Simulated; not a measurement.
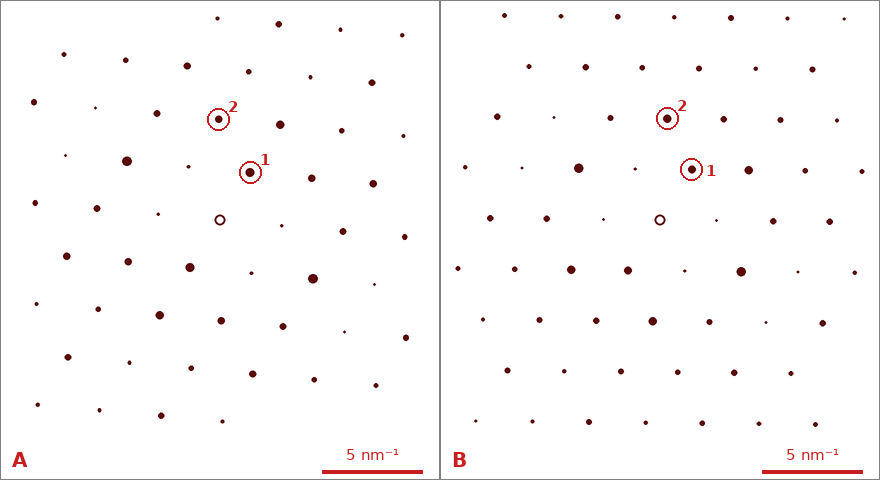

Kinematic electron diffraction patterns (120 kV, B = 0.5 Å², same scale) along [100] of the run's own cell, for the start and the end of one relaxation of Tl2Zn with DFT PBE, scalar-relativistic, plane waves, PAW. k mesh 6×6×10. The start is a generated model structure, and the relaxation ends in the nearest stationary point of its symmetry, not necessarily the ground state. Spot 1 is 0 -2 0 and spot 2 is 0 -3 -1 in both.

Start structure:

```
CELL_PARAMETERS angstrom
6.68373 0.00000 0.00000
0.00000 6.68373 0.00000
0.00000 0.00000 4.13610
ATOMIC_POSITIONS crystal
Zn 0.00000 0.00000 0.00000
Zn 0.50000 0.50000 0.50000
Tl 0.29632 0.29632 0.00000
Tl 0.20368 0.79632 0.50000
Tl 0.70368 0.70368 0.00000
Tl 0.79632 0.20368 0.50000
```

Which pattern belongs to the start structure, and which to the relaxed one?

Answer. B is the start: its cell gives d(1) = 3.342 Å, d(2) = 1.961 Å and an angle of 28.3°. A is the relaxed structure, with d(1) = 3.538 Å (+5.9 %), d(2) = 1.976 Å (+0.7 %) and 33.1°.

Name reflections whose intensity changes strongly on relaxation.

Answer. 0 4 0 goes from 18 to 65 % of the strongest spot; 0 4 -2 goes from 10 to 32 % of the strongest spot; 0 3 -3 goes from 20 to 10 % of the strongest spot.

Summarise the relaxation behind the change.

Answer. The volume changed by -1.9 % to 30.20 Å³ an atom; with the mean shift removed, the atoms moved by up to 0.20 Å relative to the cell; the space group stayed P4_2/mnm (No. 136); the free energy fell by 17 meV an atom. Relaxed cell: a = 7.076 Å, b = 7.076 Å, c = 3.619 Å, α = 90.00°, β = 90.00°, γ = 90.00°.

Run time: the PBE cell relaxation behind this (6 atoms in its input) took 3.5 min (wall time) on one thread of Intel Xeon 6975P-C (Granite Rapids), with a peak memory of 0.69 GiB. Command: `dft run input.yaml --threads 1 --pin off --max-ram 2560MiB --backend cpu --events-out ev --progress --plain --runs-dir out`. The host was shared with other jobs. The program was a development build.
